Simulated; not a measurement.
Cell and atoms:

```
Ce
1.0
     4.57077    0.00000    0.00000
     0.00000    4.57077    0.00000
     0.00000    0.00000    4.57077
Ce
4
Direct
  0.00000 0.00000 0.00000
  0.00000 0.50000 0.50000
  0.50000 0.00000 0.50000
  0.50000 0.50000 0.00000
```

What crystal do these data define?

Answer. The element is cerium. Its lattice is face-centred cubic, its space group Fm-3m (No. 225). The prototype is face-centred cubic (Cu type). The cell holds four atoms. The Ce atoms are each bonded to twelve Ce in a cuboctahedral arrangement at 3.23 Å. The bonds build a three-dimensional framework.

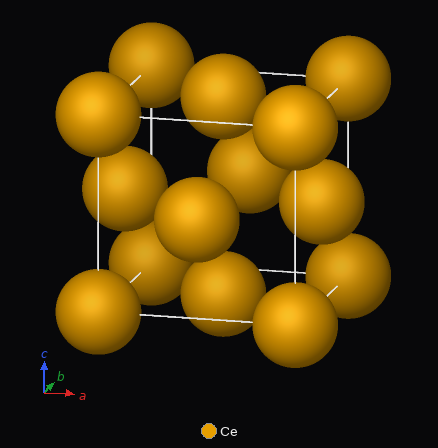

A spheres-only rendering, viewed slightly off an axis. The frame is the conventional unit cell; atoms at its boundary are shown with their periodic copies.

The structure comes from the standard structure of this element. Earlier steps of the study may have refined or changed the cell and positions. It was run through an electronic-structure code as a DFT input.

Cost: the PBEsol single point behind this (2 atoms in its input) took 18 s of wall time on 4 threads (processor not recorded). The program was a development build.
